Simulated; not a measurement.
## Molecular dynamics of GaH$_{2}$Cl$_{3}$ (part 5 of 5)

Continued. System: GaH$_{2}$Cl$_{3}$. Method: RKS PBE-D4/def2-SVP. It belongs to a series of runs on one base structure; here: dynamics from the highest image of the converged band.

Geometry of the input (Å):
```
Ga -0.3236  0.3356  -0.2661
H  1.3555  0.0644  -0.3604
Cl -1.4289  -0.4689  -1.9201
Cl -0.8553  2.1707  0.7109
H  1.1264  -0.6923  0.4488
Cl 0.1259  -1.4097  1.3869
```

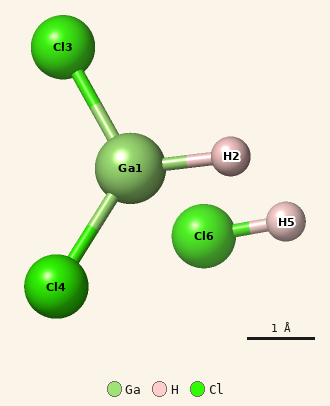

Figure 1. The geometry at step 173 of the log (ball-and-stick view, seen at a tilt; atoms are numbered from 1 in the order of the input).

Trajectory as extended XYZ, continued:
```
6
Properties=species:S:1:pos:R:3:forces:R:3 step=145 time_fs=72.5 energy=-89939.71044 temperature=692.0
Ga   -0.2732    0.4664   -0.4122    0.5403   0.1712  -0.2708
H     1.2910    0.2948   -0.6648   -0.2877   0.0730   0.1190
Cl   -1.4972   -0.5490   -1.9282   -0.0113   0.2719   0.5083
Cl   -0.9023    2.1917    0.8073   -0.0771  -0.5935  -0.3233
H     1.4061   -1.7284    1.3092   -0.1219   0.0753  -0.0407
Cl    0.1360   -1.5848    1.5701   -0.0423   0.0022   0.0076
6
Properties=species:S:1:pos:R:3:forces:R:3 step=147 time_fs=73.5 energy=-89939.71341 temperature=697.7
Ga   -0.2692    0.4705   -0.4163    0.4951   0.1468  -0.2765
H     1.2924    0.2941   -0.6743   -0.2761   0.0774   0.1267
Cl   -1.5005   -0.5495   -1.9257    0.0045   0.2828   0.5174
Cl   -0.9058    2.1891    0.8079   -0.0643  -0.5916  -0.3270
H     1.3941   -1.7435    1.3217    0.2050   0.0369  -0.1079
Cl    0.1352   -1.5893    1.5749   -0.3642   0.0477   0.0673
6
Properties=species:S:1:pos:R:3:forces:R:3 step=149 time_fs=74.5 energy=-89939.71447 temperature=699.9
Ga   -0.2651    0.4745   -0.4205    0.4157   0.1266  -0.2754
H     1.2911    0.2942   -0.6825   -0.2289   0.0770   0.1272
Cl   -1.5038   -0.5498   -1.9230    0.0201   0.2935   0.5256
Cl   -0.9093    2.1864    0.8085   -0.0528  -0.5882  -0.3299
H     1.3842   -1.7582    1.3332    0.4802  -0.0012  -0.1618
Cl    0.1344   -1.5938    1.5798   -0.6343   0.0923   0.1144
6
Properties=species:S:1:pos:R:3:forces:R:3 step=150 time_fs=75.0 energy=-89939.71526 temperature=701.5
Ga   -0.2631    0.4766   -0.4226    0.3642   0.1180  -0.2722
H     1.2896    0.2946   -0.6862   -0.1929   0.0751   0.1247
Cl   -1.5055   -0.5500   -1.9216    0.0278   0.2986   0.5293
Cl   -0.9111    2.1849    0.8087   -0.0475  -0.5859  -0.3311
H     1.3807   -1.7655    1.3384    0.5665  -0.0152  -0.1779
Cl    0.1339   -1.5960    1.5822   -0.7181   0.1094   0.1272
6
Properties=species:S:1:pos:R:3:forces:R:3 step=152 time_fs=76.0 energy=-89939.71916 temperature=709.0
Ga   -0.2589    0.4807   -0.4268    0.2417   0.1029  -0.2607
H     1.2854    0.2957   -0.6926   -0.1004   0.0684   0.1149
Cl   -1.5087   -0.5502   -1.9187    0.0430   0.3088   0.5358
Cl   -0.9147    2.1819    0.8092   -0.0377  -0.5802  -0.3329
H     1.3781   -1.7803    1.3475    0.5941  -0.0248  -0.1810
Cl    0.1328   -1.6005    1.5872   -0.7407   0.1249   0.1237
6
Properties=species:S:1:pos:R:3:forces:R:3 step=154 time_fs=77.0 energy=-89939.72572 temperature=721.6
Ga   -0.2548    0.4848   -0.4310    0.1013   0.0899  -0.2434
H     1.2802    0.2976   -0.6980    0.0114   0.0585   0.0999
Cl   -1.5120   -0.5504   -1.9157    0.0581   0.3185   0.5411
Cl   -0.9182    2.1788    0.8095   -0.0290  -0.5728  -0.3339
H     1.3810   -1.7953    1.3550    0.4281  -0.0055  -0.1469
Cl    0.1314   -1.6049    1.5921   -0.5699   0.1115   0.0832
6
Properties=species:S:1:pos:R:3:forces:R:3 step=156 time_fs=78.0 energy=-89939.73140 temperature=732.5
Ga   -0.2506    0.4889   -0.4353   -0.0442   0.0776  -0.2229
H     1.2751    0.2999   -0.7024    0.1289   0.0469   0.0819
Cl   -1.5153   -0.5504   -1.9125    0.0735   0.3277   0.5452
Cl   -0.9218    2.1755    0.8097   -0.0211  -0.5640  -0.3341
H     1.3879   -1.8103    1.3610    0.1340   0.0366  -0.0894
Cl    0.1300   -1.6092    1.5971   -0.2710   0.0751   0.0192
6
Properties=species:S:1:pos:R:3:forces:R:3 step=158 time_fs=79.0 energy=-89939.73324 temperature=736.1
Ga   -0.2464    0.4930   -0.4397   -0.1788   0.0644  -0.2023
H     1.2712    0.3028   -0.7060    0.2358   0.0356   0.0641
Cl   -1.5185   -0.5504   -1.9091    0.0893   0.3364   0.5481
Cl   -0.9253    2.1720    0.8099   -0.0140  -0.5536  -0.3334
H     1.3961   -1.8250    1.3661   -0.1861   0.0872  -0.0280
Cl    0.1284   -1.6136    1.6020    0.0538   0.0299  -0.0485
6
Properties=species:S:1:pos:R:3:forces:R:3 step=159 time_fs=79.5 energy=-89939.73287 temperature=735.4
Ga   -0.2443    0.4951   -0.4418   -0.2369   0.0569  -0.1931
H     1.2701    0.3043   -0.7076    0.2800   0.0307   0.0562
Cl   -1.5201   -0.5503   -1.9074    0.0975   0.3406   0.5491
Cl   -0.9271    2.1702    0.8099   -0.0107  -0.5478  -0.3328
H     1.3997   -1.8321    1.3686   -0.3261   0.1107  -0.0012
Cl    0.1277   -1.6158    1.6045    0.1962   0.0090  -0.0782
6
Properties=species:S:1:pos:R:3:forces:R:3 step=161 time_fs=80.5 energy=-89939.73181 temperature=733.5
Ga   -0.2402    0.4992   -0.4462   -0.3252   0.0391  -0.1787
H     1.2699    0.3076   -0.7103    0.3403   0.0236   0.0443
Cl   -1.5233   -0.5502   -1.9038    0.1143   0.3483   0.5504
Cl   -0.9307    2.1666    0.8099   -0.0044  -0.5353  -0.3308
H     1.4043   -1.8453    1.3735   -0.5244   0.1459   0.0368
Cl    0.1262   -1.6201    1.6095    0.3995  -0.0216  -0.1219
6
Properties=species:S:1:pos:R:3:forces:R:3 step=163 time_fs=81.5 energy=-89939.73358 temperature=737.0
Ga   -0.2361    0.5034   -0.4506   -0.3681   0.0165  -0.1714
H     1.2729    0.3112   -0.7126    0.3546   0.0214   0.0390
Cl   -1.5265   -0.5499   -1.9001    0.1320   0.3554   0.5505
Cl   -0.9343    2.1627    0.8099    0.0015  -0.5215  -0.3278
H     1.4040   -1.8572    1.3788   -0.5840   0.1581   0.0491
Cl    0.1248   -1.6245    1.6144    0.4641  -0.0299  -0.1394
6
Properties=species:S:1:pos:R:3:forces:R:3 step=165 time_fs=82.5 energy=-89939.73965 temperature=748.6
Ga   -0.2320    0.5075   -0.4550   -0.3625  -0.0111  -0.1717
H     1.2793    0.3149   -0.7145    0.3200   0.0244   0.0409
Cl   -1.5296   -0.5496   -1.8963    0.1503   0.3616   0.5495
Cl   -0.9379    2.1588    0.8097    0.0069  -0.5064  -0.3238
H     1.3981   -1.8676    1.3845   -0.4942   0.1430   0.0340
Cl    0.1235   -1.6288    1.6193    0.3794  -0.0116  -0.1288
6
Properties=species:S:1:pos:R:3:forces:R:3 step=166 time_fs=83.0 energy=-89939.74369 temperature=756.4
Ga   -0.2300    0.5096   -0.4572   -0.3429  -0.0266  -0.1744
H     1.2837    0.3169   -0.7154    0.2859   0.0278   0.0442
Cl   -1.5312   -0.5493   -1.8943    0.1597   0.3644   0.5485
Cl   -0.9396    2.1567    0.8096    0.0095  -0.4983  -0.3214
H     1.3934   -1.8723    1.3875   -0.3971   0.1252   0.0168
Cl    0.1229   -1.6310    1.6217    0.2850   0.0075  -0.1137
6
Properties=species:S:1:pos:R:3:forces:R:3 step=168 time_fs=84.0 energy=-89939.75120 temperature=770.8
Ga   -0.2261    0.5137   -0.4617   -0.2772  -0.0601  -0.1830
H     1.2944    0.3210   -0.7167    0.1913   0.0372   0.0541
Cl   -1.5342   -0.5488   -1.8902    0.1786   0.3692   0.5456
Cl   -0.9432    2.1525    0.8093    0.0143  -0.4813  -0.3160
H     1.3813   -1.8808    1.3936   -0.1227   0.0724  -0.0324
Cl    0.1218   -1.6354    1.6265    0.0157   0.0626  -0.0682
6
Properties=species:S:1:pos:R:3:forces:R:3 step=170 time_fs=85.0 energy=-89939.75504 temperature=778.2
Ga   -0.2221    0.5179   -0.4661   -0.1888  -0.0955  -0.1935
H     1.3069    0.3255   -0.7175    0.0749   0.0485   0.0660
Cl   -1.5373   -0.5482   -1.8860    0.1974   0.3731   0.5412
Cl   -0.9468    2.1482    0.8089    0.0184  -0.4630  -0.3095
H     1.3681   -1.8886    1.3993    0.2015   0.0070  -0.0913
Cl    0.1207   -1.6397    1.6313   -0.3034   0.1299  -0.0129
6
Properties=species:S:1:pos:R:3:forces:R:3 step=172 time_fs=86.0 energy=-89939.75511 temperature=778.4
Ga   -0.2182    0.5220   -0.4706   -0.0945  -0.1306  -0.2025
H     1.3202    0.3305   -0.7176   -0.0460   0.0596   0.0768
Cl   -1.5402   -0.5475   -1.8816    0.2157   0.3760   0.5353
Cl   -0.9503    2.1438    0.8084    0.0216  -0.4436  -0.3021
H     1.3567   -1.8964    1.4042    0.4794  -0.0520  -0.1421
Cl    0.1194   -1.6440    1.6361   -0.5763   0.1906   0.0347
6
Properties=species:S:1:pos:R:3:forces:R:3 step=173 time_fs=86.5 energy=-89939.75478 temperature=777.9
Ga   -0.2163    0.5240   -0.4729   -0.0500  -0.1476  -0.2055
H     1.3267    0.3331   -0.7175   -0.1030   0.0645   0.0810
Cl   -1.5417   -0.5471   -1.8793    0.2245   0.3770   0.5317
Cl   -0.9521    2.1415    0.8082    0.0229  -0.4334  -0.2981
H     1.3527   -1.9004    1.4061    0.5689  -0.0722  -0.1586
Cl    0.1188   -1.6461    1.6385   -0.6633   0.2117   0.0494
6
Properties=species:S:1:pos:R:3:forces:R:3 step=175 time_fs=87.5 energy=-89939.75594 temperature=780.2
Ga   -0.2124    0.5281   -0.4775    0.0255  -0.1792  -0.2072
H     1.3389    0.3390   -0.7165   -0.2020   0.0720   0.0857
Cl   -1.5446   -0.5463   -1.8747    0.2413   0.3783   0.5234
Cl   -0.9557    2.1369    0.8076    0.0247  -0.4124  -0.2894
H     1.3487   -1.9090    1.4089    0.6049  -0.0838  -0.1646
Cl    0.1173   -1.6504    1.6433   -0.6945   0.2251   0.0521
6
Properties=species:S:1:pos:R:3:forces:R:3 step=177 time_fs=88.5 energy=-89939.76025 temperature=788.4
Ga   -0.2085    0.5322   -0.4820    0.0750  -0.2067  -0.2023
H     1.3491    0.3455   -0.7147   -0.2724   0.0753   0.0848
Cl   -1.5474   -0.5453   -1.8700    0.2568   0.3787   0.5136
Cl   -0.9592    2.1322    0.8069    0.0254  -0.3904  -0.2801
H     1.3503   -1.9184    1.4101    0.4465  -0.0543  -0.1333
Cl    0.1157   -1.6545    1.6482   -0.5314   0.1974   0.0173
6
Properties=species:S:1:pos:R:3:forces:R:3 step=179 time_fs=89.5 energy=-89939.76517 temperature=797.8
Ga   -0.2046    0.5363   -0.4866    0.0920  -0.2290  -0.1904
H     1.3568    0.3528   -0.7121   -0.3077   0.0739   0.0776
Cl   -1.5501   -0.5442   -1.8651    0.2709   0.3781   0.5024
Cl   -0.9628    2.1274    0.8062    0.0251  -0.3678  -0.2702
H     1.3562   -1.9283    1.4100    0.1564   0.0048  -0.0752
Cl    0.1139   -1.6586    1.6530   -0.2367   0.1400  -0.0441
6
Properties=species:S:1:pos:R:3:forces:R:3 step=181 time_fs=90.5 energy=-89939.76774 temperature=802.8
Ga   -0.2007    0.5403   -0.4913    0.0733  -0.2455  -0.1723
H     1.3616    0.3607   -0.7088   -0.3049   0.0676   0.0645
Cl   -1.5528   -0.5431   -1.8601    0.2835   0.3765   0.4899
Cl   -0.9663    2.1224    0.8053    0.0237  -0.3448  -0.2597
H     1.3636   -1.9381    1.4093   -0.1640   0.0723  -0.0093
Cl    0.1120   -1.6627    1.6578    0.0885   0.0739  -0.1132
6
Properties=species:S:1:pos:R:3:forces:R:3 step=182 time_fs=91.0 energy=-89939.76802 temperature=803.4
Ga   -0.1987    0.5423   -0.4936    0.0505  -0.2515  -0.1611
H     1.3628    0.3649   -0.7069   -0.2892   0.0626   0.0560
Cl   -1.5541   -0.5424   -1.8575    0.2893   0.3754   0.4833
Cl   -0.9681    2.1199    0.8049    0.0226  -0.3332  -0.2543
H     1.3668   -1.9428    1.4088   -0.3056   0.1026   0.0208
Cl    0.1111   -1.6647    1.6602    0.2325   0.0442  -0.1446
6
Properties=species:S:1:pos:R:3:forces:R:3 step=184 time_fs=92.0 energy=-89939.76806 temperature=803.6
Ga   -0.1948    0.5462   -0.4982   -0.0203  -0.2591  -0.1356
H     1.3634    0.3738   -0.7027   -0.2310   0.0493   0.0357
Cl   -1.5566   -0.5411   -1.8523    0.2997   0.3723   0.4692
Cl   -0.9716    2.1149    0.8040    0.0198  -0.3098  -0.2431
H     1.3709   -1.9514    1.4081   -0.5090   0.1463   0.0661
Cl    0.1093   -1.6688    1.6650    0.4408   0.0010  -0.1924
6
Properties=species:S:1:pos:R:3:forces:R:3 step=186 time_fs=93.0 energy=-89939.76963 temperature=806.6
Ga   -0.1908    0.5501   -0.5029   -0.1201  -0.2615  -0.1069
H     1.3617    0.3832   -0.6982   -0.1418   0.0326   0.0122
Cl   -1.5591   -0.5397   -1.8470    0.3088   0.3682   0.4542
Cl   -0.9751    2.1097    0.8030    0.0162  -0.2864  -0.2314
H     1.3702   -1.9586    1.4080   -0.5753   0.1597   0.0845
Cl    0.1077   -1.6728    1.6697    0.5122  -0.0126  -0.2126
6
Properties=species:S:1:pos:R:3:forces:R:3 step=188 time_fs=94.0 energy=-89939.77350 temperature=814.0
Ga   -0.1869    0.5540   -0.5076   -0.2395  -0.2600  -0.0768
H     1.3587    0.3928   -0.6936   -0.0314   0.0137  -0.0129
Cl   -1.5615   -0.5382   -1.8415    0.3165   0.3630   0.4381
Cl   -0.9786    2.1045    0.8019    0.0122  -0.2630  -0.2192
H     1.3641   -1.9643    1.4087   -0.4929   0.1395   0.0722
Cl    0.1061   -1.6769    1.6744    0.4351   0.0069  -0.2015
6
Properties=species:S:1:pos:R:3:forces:R:3 step=189 time_fs=94.5 energy=-89939.77571 temperature=818.2
Ga   -0.1850    0.5560   -0.5100   -0.3025  -0.2584  -0.0617
H     1.3570    0.3977   -0.6913    0.0277   0.0040  -0.0253
Cl   -1.5627   -0.5374   -1.8387    0.3199   0.3599   0.4297
Cl   -0.9804    2.1018    0.8014    0.0100  -0.2512  -0.2130
H     1.3592   -1.9666    1.4093   -0.3996   0.1172   0.0548
Cl    0.1054   -1.6789    1.6767    0.3445   0.0285  -0.1844
6
Properties=species:S:1:pos:R:3:forces:R:3 step=191 time_fs=95.5 energy=-89939.77855 temperature=823.7
Ga   -0.1811    0.5598   -0.5147   -0.4247  -0.2548  -0.0327
H     1.3540    0.4075   -0.6869    0.1433  -0.0146  -0.0489
Cl   -1.5649   -0.5357   -1.8331    0.3256   0.3528   0.4119
Cl   -0.9839    2.0965    0.8003    0.0056  -0.2276  -0.2001
H     1.3468   -1.9705    1.4109   -0.1315   0.0533   0.0010
Cl    0.1040   -1.6830    1.6813    0.0817   0.0910  -0.1312
6
Properties=species:S:1:pos:R:3:forces:R:3 step=193 time_fs=96.5 energy=-89939.77738 temperature=821.4
Ga   -0.1773    0.5636   -0.5194   -0.5273  -0.2526  -0.0063
H     1.3523    0.4171   -0.6830    0.2407  -0.0305  -0.0693
Cl   -1.5671   -0.5339   -1.8273    0.3300   0.3442   0.3928
Cl   -0.9874    2.0911    0.7991    0.0012  -0.2037  -0.1866
H     1.3332   -1.9739    1.4125    0.1888  -0.0238  -0.0668
Cl    0.1027   -1.6870    1.6859   -0.2334   0.1664  -0.0638
6
Properties=species:S:1:pos:R:3:forces:R:3 step=195 time_fs=97.5 energy=-89939.77318 temperature=813.5
Ga   -0.1736    0.5673   -0.5241   -0.5937  -0.2535   0.0165
H     1.3530    0.4265   -0.6798    0.3033  -0.0421  -0.0849
Cl   -1.5692   -0.5321   -1.8214    0.3330   0.3342   0.3721
Cl   -0.9909    2.0857    0.7978   -0.0029  -0.1797  -0.1727
H     1.3214   -1.9775    1.4134    0.4669  -0.0921  -0.1282
Cl    0.1013   -1.6909    1.6904   -0.5066   0.2331  -0.0029
6
Properties=species:S:1:pos:R:3:forces:R:3 step=196 time_fs=98.0 energy=-89939.77125 temperature=809.8
Ga   -0.1718    0.5692   -0.5265   -0.6094  -0.2556   0.0265
H     1.3543    0.4310   -0.6785    0.3176  -0.0459  -0.0907
Cl   -1.5702   -0.5311   -1.8185    0.3339   0.3286   0.3611
Cl   -0.9927    2.0829    0.7972   -0.0047  -0.1675  -0.1655
H     1.3170   -1.9796    1.4135    0.5582  -0.1152  -0.1490
Cl    0.1005   -1.6929    1.6927   -0.5955   0.2556   0.0176
6
Properties=species:S:1:pos:R:3:forces:R:3 step=198 time_fs=99.0 energy=-89939.77026 temperature=807.9
Ga   -0.1682    0.5729   -0.5312   -0.6022  -0.2631   0.0435
H     1.3593    0.4398   -0.6765    0.3086  -0.0495  -0.0983
Cl   -1.5721   -0.5291   -1.8124    0.3344   0.3162   0.3378
Cl   -0.9962    2.0774    0.7959   -0.0079  -0.1431  -0.1508
H     1.3123   -1.9847    1.4125    0.6000  -0.1284  -0.1591
Cl    0.0989   -1.6968    1.6972   -0.6328   0.2679   0.0269
6
Properties=species:S:1:pos:R:3:forces:R:3 step=200 time_fs=100.0 energy=-89939.77334 temperature=813.7
Ga   -0.1647    0.5766   -0.5359   -0.5457  -0.2744   0.0573
H     1.3673    0.4480   -0.6754    0.2516  -0.0483  -0.1011
Cl   -1.5740   -0.5270   -1.8063    0.3332   0.3021   0.3128
Cl   -0.9997    2.0718    0.7945   -0.0104  -0.1185  -0.1357
H     1.3133   -1.9909    1.4100    0.4485  -0.0954  -0.1234
Cl    0.0970   -1.7006    1.7017   -0.4772   0.2344  -0.0099
```

Summary:

```tsv
quantity	value
outcome	finished
mean temperature over the second half	682 K
trajectory	200 steps, 100 fs
ensemble	nve
temperature in the input	100.0 K
time step	0.5 fs
potential energy (last step)	−89939.7734 eV
mean-field energy (last step)	−89939.6030 eV
largest force (length of the vector) (last step)	0.613 eV/Å
wall time	5.7 min (CPU time 11 min)
peak memory	0.14 GiB
```

Remarks:

So short a trajectory is not equilibrated.

Hardware: 2 threads of Arm Neoverse V1. The host was shared, and the program was a development build.
